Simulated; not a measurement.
# Bands of AsP along high-symmetry lines

A single layer of AsP with a hexagonal cell, 1.3 Å from its lowest to its highest nuclei; a = 3.375 Å in the plane. The bands below were calculated with the LDA functional (a plane-wave cutoff of 420 eV and 6 × 6 × 1 k-points). Dots are the computed points. Zero is the top of the valence band.

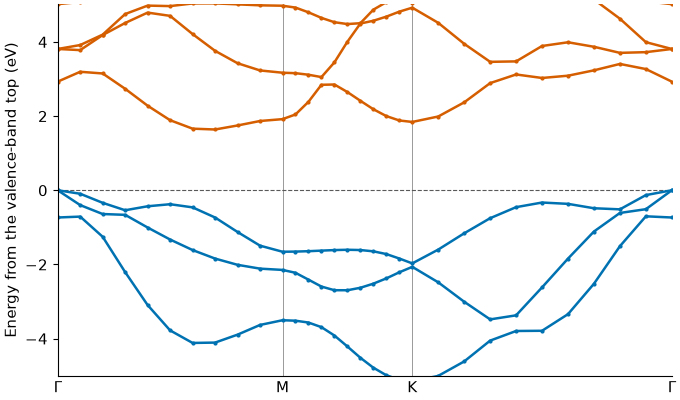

## Exercises

1. Where on the path does the valence band peak?
2. Where does the lowest empty state lie?
3. Is the gap on this path direct, and how large is it?

## Answers

1. At Γ.
2. Between M and Γ (about 30 % of the way from M).
3. Indirect, 1.64 eV; the smallest vertical gap is 2.12 eV.

Gaps from LDA tend to fall short of measured ones, often by a third or more. The run leaves out spin–orbit coupling, which splits some of these bands by up to a few tenths of an eV.

The run (SCF and bands, LDA, AsP, 2 atoms, k-mesh 6×6×1, cutoff 420 eV) took 2.1 s on 4 threads of Arm Neoverse V1, shared host.
